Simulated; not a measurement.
# Electron bands of BiCl₃ monolayer in an electric field

BiCl₃ monolayer; a = 6.955 Å in the plane. Calculated with the PBE functional (a plane-wave cutoff of 420 eV and 12 × 12 × 1 k-points). The field stands at right angles to the layer. Each panel has its zero at its own valence-band top.

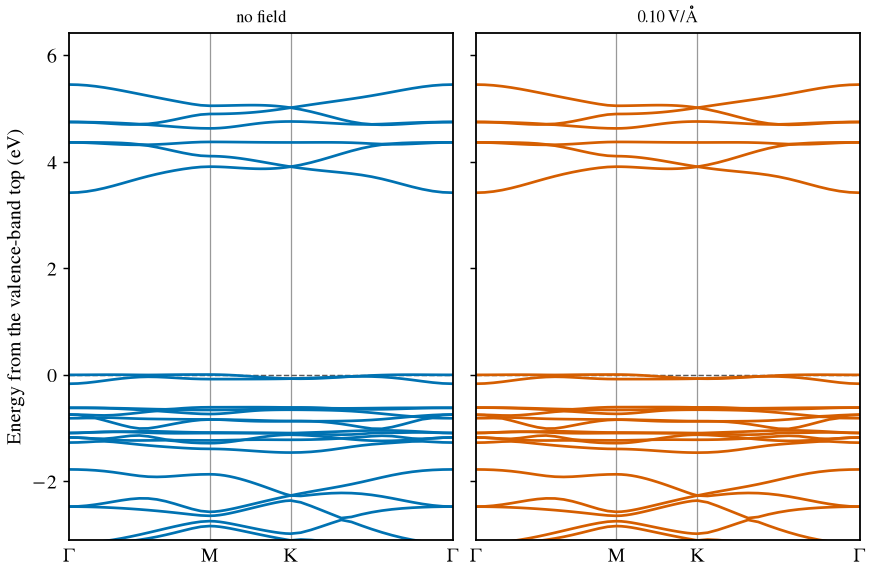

| field | gap on the path (eV) | smallest vertical gap (eV) | valence top | conduction bottom |
| --- | --- | --- | --- | --- |
| no field | 3.42 | 3.42 | M | Γ |
| 0.10 V/Å | 3.42 | 3.42 | M | Γ |

The gap on this path changes by less than 0.01 eV. PBE as a rule gives too small a gap, so the measured one is probably larger. Spin–orbit coupling is left out.

Wall times of the underlying runs (PBE-D4, BiCl3, 8 atoms, k-mesh 12×12×1, cutoff 420 eV), all on 4 threads of Arm Neoverse V1, shared host:

| run | wall time |
| --- | --- |
| SCF, bands and DOS | 57 s |
| SCF and bands | 48 s |
